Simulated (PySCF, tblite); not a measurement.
# C₅H₃BrClF₂ radical: geometry, infrared bands and EPR parameters

Aim: predict the infrared bands and EPR parameters of C₅H₃BrClF₂ radical (`FC1=C(Br)[CH][C@@H](F)[C@@H]1Cl`).

The runs use tblite 0.8.0 and PySCF 2.14.0, with density-fitted response routines of our own; the level of theory stands in each step. All values are computed, except where a source is named. Atoms count from 0, in the outputs and in this text.

## Step 1: Starting geometry

12 atoms, charge 0, multiplicity 2; geometry from: force field or distance geometry start.

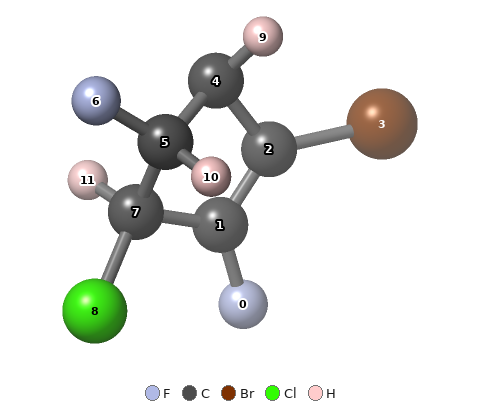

The starting geometry (fluorine light blue, carbon dark grey, bromine brown, chlorine green, hydrogen pink), atoms numbered.

## Step 2: Relaxing the molecule with GFN2-xTB

What the job is given:

```
{"job": {"kind": "relax", "xc": "GFN2-xTB", "basis": "xTB"}, "charge": 0, "multiplicity": 2}
F      0.354100    -2.459600     0.476300
C      0.298500    -1.149900     0.079000
C      1.320900    -0.279700     0.035700
Br     3.147700    -0.518000     0.461100
C      0.755200     1.037300    -0.454300
C     -0.663400     0.930700     0.070900
F     -1.509300     1.840500    -0.479400
C     -0.954100    -0.493400    -0.349300
Cl    -2.390700    -1.185500     0.385900
H      1.305600     1.868500     0.029300
H     -0.696700     0.938900     1.182100
H     -0.966600    -0.530400    -1.463200
```

The run is started by

```sh
OMP_NUM_THREADS=1 python probes_run.py task.json out
```

This one command runs all jobs of the session in turn.

Log:

```text
step      E/eV     max force
  0    -822.13772    4.305
  1    -822.51741    2.743
  2    -822.72106    1.703
  3    -822.83833    1.093
  4    -822.93843    0.720
  5    -822.97493    0.746
  6    -823.04695    0.595
  7    -823.07998    0.610
  8    -823.10516    0.370
  9    -823.12909    0.374
 10    -823.15120    0.416
 11    -823.16996    0.385
 12    -823.18622    0.303
 13    -823.20205    0.323
 14    -823.21519    0.341
 15    -823.22570    0.457
 16    -823.23467    0.258
 17    -823.24418    0.279
 18    -823.25246    0.281
 19    -823.26112    0.295
 20    -823.27134    0.301
 21    -823.28370    0.342
 22    -823.29663    0.398
 23    -823.30797    0.254
 24    -823.31700    0.245
 25    -823.32587    0.352
 26    -823.33490    0.354
 27    -823.34616    0.245
 28    -823.35328    0.214
 29    -823.35841    0.222
 30    -823.36499    0.243
 31    -823.37065    0.265
 32    -823.37701    0.231
 33    -823.38391    0.277
 34    -823.39100    0.259
 35    -823.39644    0.199
 36    -823.39997    0.169
 37    -823.40216    0.164
 38    -823.40263    0.164
 39    -823.40490    0.099
 40    -823.40605    0.083
 41    -823.40747    0.088
 42    -823.40862    0.079
 43    -823.40970    0.071
 44    -823.41036    0.061
 45    -823.41084    0.057
 46    -823.41128    0.058
 47    -823.41171    0.067
 48    -823.41218    0.055
 49    -823.41264    0.049
 50    -823.41302    0.042
 51    -823.41328    0.042
 52    -823.41346    0.040
 53    -823.41359    0.028
 54    -823.41367    0.024
 55    -823.41372    0.016
 56    -823.41377    0.018
 57    -823.41384    0.024
 58    -823.41390    0.021
 59    -823.41393    0.011
 60    -823.41395    0.010
 61    -823.41396    0.010
 62    -823.41397    0.009
```

Hardware: 1 thread of Arm Neoverse V2, shared host.

Along the way: (not every step is listed)

| step | energy from step 0 (eV) | largest force (eV/Å) |
| --- | --- | --- |
| 0 | 0.0000 | 4.3050 |
| 1 | -0.3797 | 2.7430 |
| 2 | -0.5833 | 1.7033 |
| 3 | -0.7006 | 1.0930 |
| 4 | -0.8007 | 0.7199 |
| 5 | -0.8372 | 0.7463 |
| 6 | -0.9092 | 0.5951 |
| 7 | -0.9423 | 0.6098 |
| 8 | -0.9674 | 0.3703 |
| 12 | -1.0485 | 0.3025 |
| 16 | -1.0970 | 0.2576 |
| 20 | -1.1336 | 0.3012 |
| 24 | -1.1793 | 0.2449 |
| 28 | -1.2156 | 0.2140 |
| 32 | -1.2393 | 0.2307 |
| 36 | -1.2623 | 0.1688 |
| 40 | -1.2683 | 0.0828 |
| 44 | -1.2726 | 0.0608 |
| 48 | -1.2745 | 0.0548 |
| 52 | -1.2757 | 0.0396 |
| 56 | -1.2761 | 0.0177 |
| 57 | -1.2761 | 0.0239 |
| 58 | -1.2762 | 0.0206 |
| 59 | -1.2762 | 0.0114 |
| 60 | -1.2762 | 0.0104 |
| 61 | -1.2762 | 0.0103 |
| 62 | -1.2763 | 0.0094 |

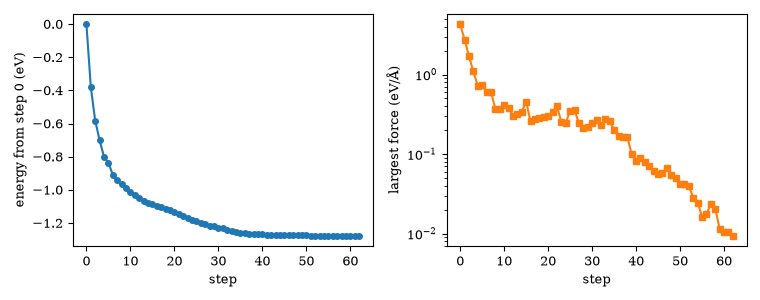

Energy and largest force along the relaxation.

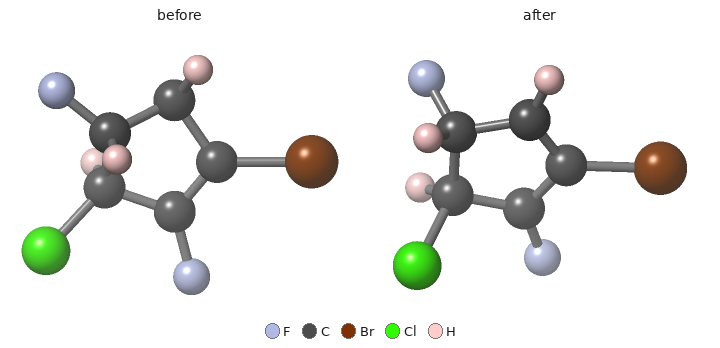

Before and after, at one scale.

Distances of close pairs at the start and the end, largest changes first:

| bond | before (Å) | after (Å) | change (Å) |
| --- | --- | --- | --- |
| C2–C4 | 1.515 | 1.375 | -0.139 |
| C7–Cl8 | 1.756 | 1.813 | +0.057 |
| F0–C1 | 1.370 | 1.325 | -0.045 |
| C1–C2 | 1.343 | 1.388 | +0.045 |
| C4–H9 | 1.108 | 1.072 | -0.036 |
| C5–C7 | 1.513 | 1.542 | +0.029 |
| C5–F6 | 1.359 | 1.382 | +0.023 |
| C7–H11 | 1.115 | 1.091 | -0.023 |

The final coordinates are the input of the step that follows.

## Step 3: Infrared spectrum with GFN2-xTB

What the job is given:

```
{"job": {"kind": "ir", "xc": "GFN2-xTB", "basis": "xTB"}, "charge": 0, "multiplicity": 2}
F      0.545153    -2.467528    -0.361120
C      0.360141    -1.170060    -0.168700
C      1.335890    -0.237876     0.155624
Br     3.151539    -0.645391     0.402697
C      0.788060     1.019541     0.258368
C     -0.678529     0.957980    -0.037355
F     -0.980829     1.647626    -1.196136
C     -0.979461    -0.541848    -0.234501
Cl    -2.028728    -1.174110     1.102415
H      1.311208     1.931275     0.466887
H     -1.296999     1.413564     0.745144
H     -1.526245    -0.733860    -1.159351
```

Log:

```text
mode    cm-1     km/mol
  1      46.6      0.79
  2      96.6      2.44
  3     140.3      2.38
  4     155.5      0.77
  5     214.5      4.63
  6     275.8      8.62
  7     318.1      0.89
  8     326.5      4.82
  9     445.7      4.83
 10     495.5      6.68
 11     502.6      1.86
 12     596.4      6.82
 13     669.2     15.97
 14     703.2     17.71
 15     787.8      3.59
 16     937.6     22.03
 17     951.6     12.62
 18     990.1     83.26
 19    1053.7      1.93
 20    1122.2     11.30
 21    1129.7     10.13
 22    1171.8      5.55
 23    1216.5     21.25
 24    1252.1     45.49
 25    1255.1     14.06
 26    1406.2     15.15
 27    1475.7    111.93
 28    2917.5      8.56
 29    2959.7      1.61
 30    3175.9      8.23
```

Hardware: 1 thread of Arm Neoverse V2, shared host.

The strongest bands and the atoms that carry them (share of the mass-weighted mode):

```csv
cm⁻¹,km/mol,atoms
669,16.0,"H9 52 %, C4 32 %"
703,17.7,"C7 32 %, C4 19 %, C2 13 %, F0 11 %"
938,22.0,"C2 28 %, C7 24 %, H9 16 %"
990,83.3,"C5 51 %, F6 24 %, H11 12 %"
1216,21.2,"C5 35 %, H10 33 %, C4 14 %"
1252,45.5,"C1 36 %, C7 18 %, H10 13 %, C2 11 %"
1406,15.2,"C2 41 %, C4 39 %, C1 12 %"
1476,111.9,"C1 55 %, C2 25 %"
```

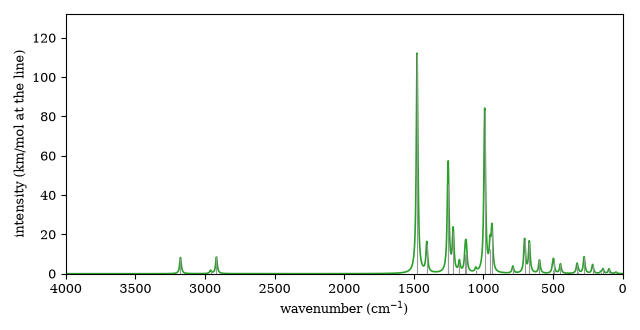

The infrared spectrum from these modes, unscaled. Lines are broadened to a width of 14 cm⁻¹ (Lorentzian).

## Step 4: g tensor and hyperfine couplings: B3LYP/def2-TZVP-core+pcH-1

Settings changed since step 3:

```diff
@@ -1,2 +1,2 @@
-{"job": {"kind": "ir", "xc": "GFN2-xTB", "basis": "xTB"}, "charge": 0, "multiplicity": 2}
+{"job": {"kind": "epr", "basis": "pcH-1"}, "charge": 0, "multiplicity": 2}
 F      0.545153    -2.467528    -0.361120
```

With the program's defaults for keys left out, this is: UKS B3LYP, def2-TZVP-core on Br, pcH-1 on C Cl F H, non-relativistic, mean-field spin-orbit, GIAO.

Log:

```text
UKS, coarse grid
  cycle   1  E = -3426.24893473  |g| = 1.64e+00
  cycle   2  E = -3426.10092596  |g| = 9.98e-01
  cycle   3  E = -3426.19941456  |g| = 6.89e-01
  cycle   4  E = -3426.36444054  |g| = 1.36e-01
  cycle   5  E = -3426.36974461  |g| = 3.87e-02
  cycle   6  E = -3426.37038357  |g| = 1.60e-02
  cycle   7  E = -3426.37051092  |g| = 4.33e-03
  cycle   8  E = -3426.37053238  |g| = 2.76e-03
  cycle   9  E = -3426.37053772  |g| = 1.27e-03
  cycle  10  E = -3426.37053831  |g| = 4.96e-04
UKS, final grid
  cycle   1  E = -3426.37051064  |g| = 6.45e-04
  cycle   2  E = -3426.37051033  |g| = 1.07e-03
  cycle   3  E = -3426.37051081  |g| = 8.12e-05
  cycle   4  E = -3426.37051081  |g| = 3.58e-05
  cycle   5  E = -3426.37051081  |g| = 1.18e-05
E = -3426.37051081 Eh   <S^2> = 0.7753 (exact 0.7500)
g shifts (ppm)      1          2          3
  rmc          -196       -196       -196
  gc             44         22         17
  oz_so       -2334        176       1341
  total       -2486          2       1162
hyperfine (MHz)  atom isotope    a_iso     a_fc   dipolar eigenvalues
    0   19F     100.42     100.03   -182.17   -152.55    334.73
    1   13C      63.57      63.54    -54.26    -53.79    108.05
    2   13C     -54.26     -53.80    -27.73     12.96     14.76
    3  79Br      -4.23      -6.36    -29.50      7.22     22.29
    4   13C      54.43      54.50    -51.29    -49.66    100.95
    5   13C     -12.60     -12.59     -1.38     -0.35      1.73
    6   19F     147.37     146.97    -44.26    -39.19     83.45
    7   13C     -15.68     -15.65     -2.04     -0.02      2.06
    8  35Cl      20.78      20.50     -9.71     -9.15     18.86
    9    1H     -43.06     -43.06    -24.89     -0.55     25.44
   10    1H      24.24      24.25     -3.08     -2.39      5.47
   11    1H      27.71      27.72     -2.72     -2.65      5.38
```

Run time: 3.6 min. Hardware: 1 thread of Arm Neoverse V2, shared host; peak memory 1.5 GiB.

Principal g values 1.99983, 2.00232, 2.00348; g(iso) = 2.00188, against 2.00232 for a free electron.

Hyperfine couplings, nucleus by nucleus at this fixed geometry (no averaging over rotations):

```
nuclei  isotope  a(iso) (MHz)  a(iso) (G, at g = 2.0023)  largest dipolar term (MHz)
    F6      19F         147.4                       52.6                        83.4
    F0      19F         100.4                       35.8                       334.7
    C1      13C          63.6                       22.7                       108.0
    C4      13C          54.4                       19.4                       101.0
    C2      13C         -54.3                      -19.4                       -27.7
    H9       1H         -43.1                      -15.4                        25.4
   H11       1H          27.7                        9.9                         5.4
   H10       1H          24.2                        8.6                         5.5
   Cl8     35Cl          20.8                        7.4                        18.9
    C7      13C         -15.7                       -5.6                         2.1
    C5      13C         -12.6                       -4.5                         1.7
   Br3     79Br          -4.2                       -1.5                       -29.5
```

Mulliken spin populations:

```csv
atom,value (e)
F0,0.05
C1,0.55
C2,-0.22
Br3,-0.01
C4,0.64
C5,-0.03
F6,0.02
C7,-0.03
Cl8,0.04
H9,-0.03
H10,0.01
H11,0.01
```

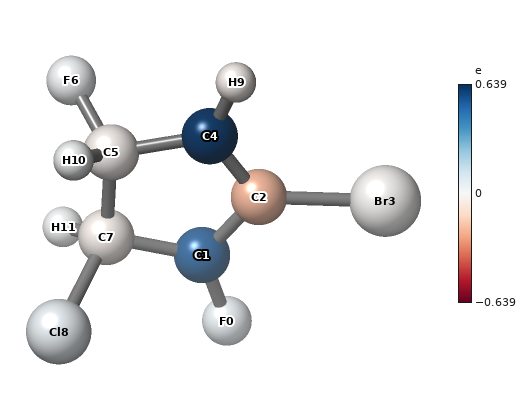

Mulliken spin populations, as colours on the atoms.

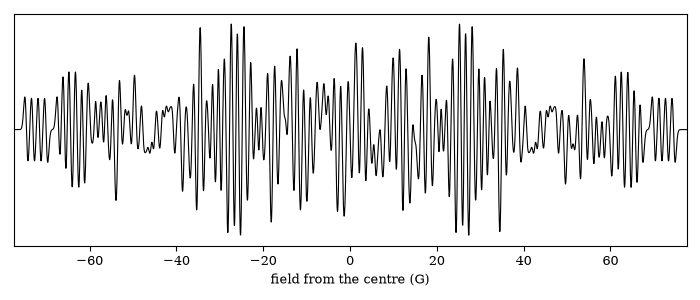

First-order isotropic spectrum (first derivative, main isotopes with spin only, couplings over 0.8 MHz, Gaussian width 0.4 G; couplings of the frozen geometry, rotation of groups not averaged beyond the rows shown).

Orbitals, density, ELF and potential are computed afterwards from the orbital file.

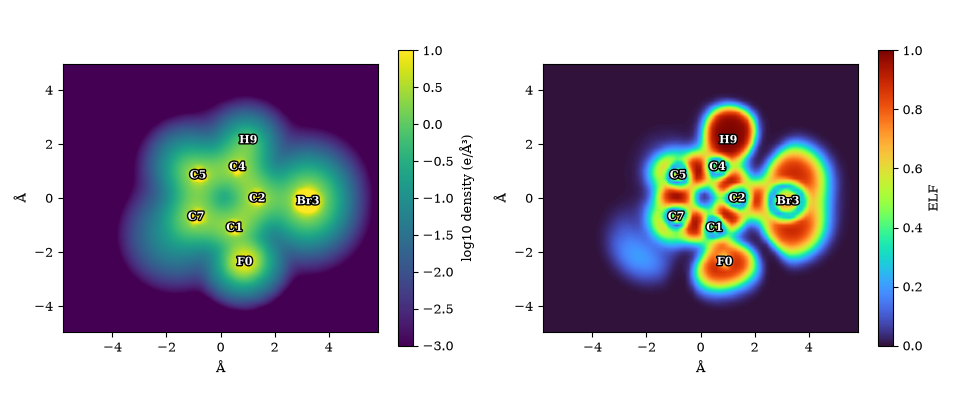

Density (left) and ELF (right) in a plane through or near 8 of the atoms.

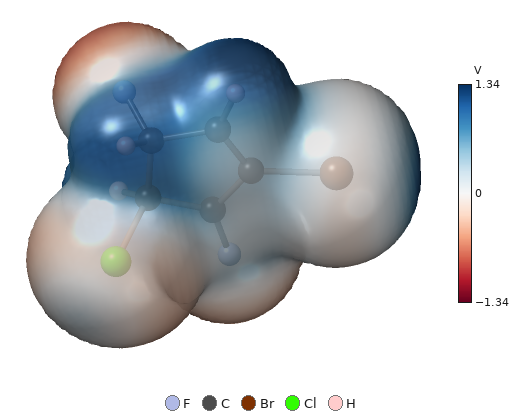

The potential that a unit positive charge feels on the 0.002 e/bohr³ surface, from -0.69 V near F6 to 1.34 V near H9.

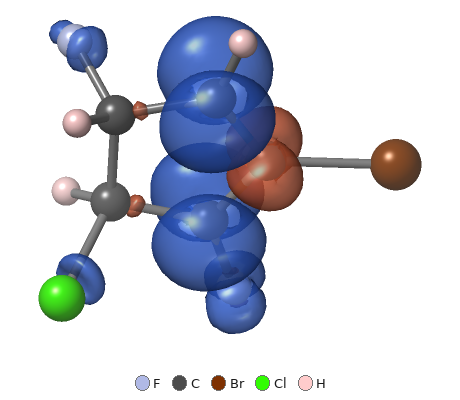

Spin density at ±0.03 e/Å³ (alpha excess blue, beta excess red).

## Step 5: Results

```
                                                                  quantity                  value
                                 strongest single infrared mode (GFN2-xTB)  1476 cm⁻¹, 112 km/mol
                                              zero-point energy (GFN2-xTB)          41.2 kcal/mol
                                                            g(iso) (B3LYP)                2.00188
                                                                      ⟨S²⟩     0.775 (exact 0.75)
                                                            largest a(iso)   19F on F6, 147.4 MHz
potential on the surface of density 0.002 e/bohr³, 1st and 99th percentile     -0.69 V and 1.34 V
```

The optimisation took 62 steps and gained 1.276 eV; among the close pairs (by a distance rule), C2–C4 changed most, from 1.515 to 1.375 Å. No mode is imaginary among the 30: a minimum at this level. The strongest single mode, at 1476 cm⁻¹, moves mainly C1. Unscaled tight-binding wavenumbers are off by several per cent, some by more. Its intensities can rank the bands wrongly. The largest spin populations lie on C4 (0.64 e), C1 (0.55 e). The isotropic g lies 0.4 ppt below the free-electron value. The hyperfine terms hold no scalar relativity, which the heavier nuclei need. The conformer search found further structures of the same energy, which may be mirror or relabelled copies of this one.
